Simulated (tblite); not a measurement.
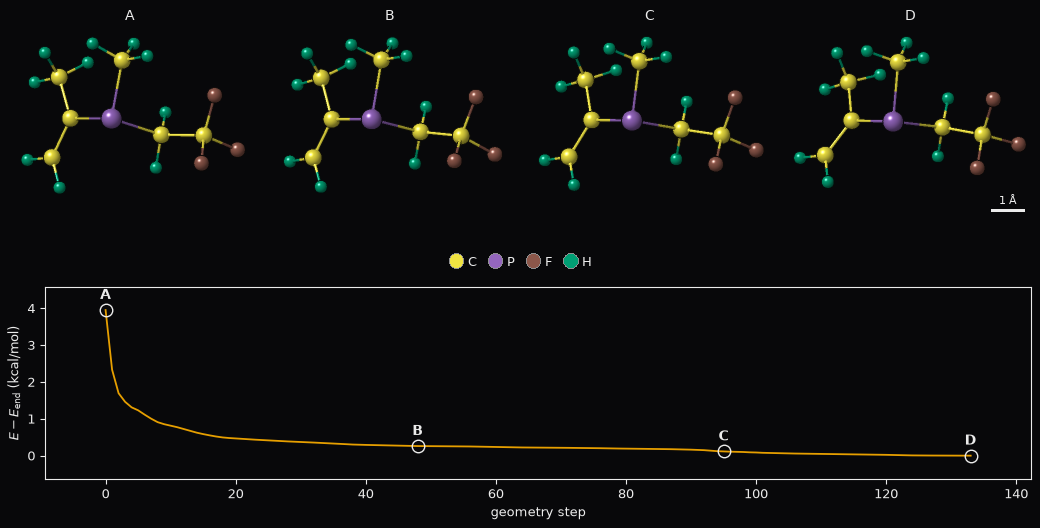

Frames of a relaxation of C6H10F3P, marked on the history of the run. The picture is a ball-and-stick view, seen at a tilt.

Method: GFN2-xTB geometry optimisation, gas phase in tblite. 

> What happens along the run?

After 133 geometry steps the energy has fallen by 3.95 kcal/mol. An H atom moves most after the best rigid fit: 0.60 Å. Largest moves by element: H 0.60 Å, F 0.37 Å, C 0.36 Å, P 0.11 Å. Near-neighbour distances that change, for instance: C–P 1.855 → 1.885 Å, C–P 1.821 → 1.848 Å, C–P 1.866 → 1.843 Å, C–C 1.525 → 1.503 Å. Bond angles that change, for instance: P–C–C 115.1° → 108.5°, P–C–H 109.1° → 113.4°, C–P–C 99.4° → 96.0°. Groups turn about C–P by about 25°. From step 0 to 48: F and H atoms move most (0.23 Å), energy −3.69 kcal/mol. From step 48 to 95: H atoms move most (0.29 Å), energy −0.15 kcal/mol. From step 95 to 133: an H atom moves most (0.27 Å), energy −0.11 kcal/mol.

The GFN2-xTB geometry optimisation behind this (20 atoms in its input) took 1.1 s (wall time) on one thread of Intel Xeon Platinum 8488C, with a peak memory of 0.18 GiB. The host was shared with other jobs.
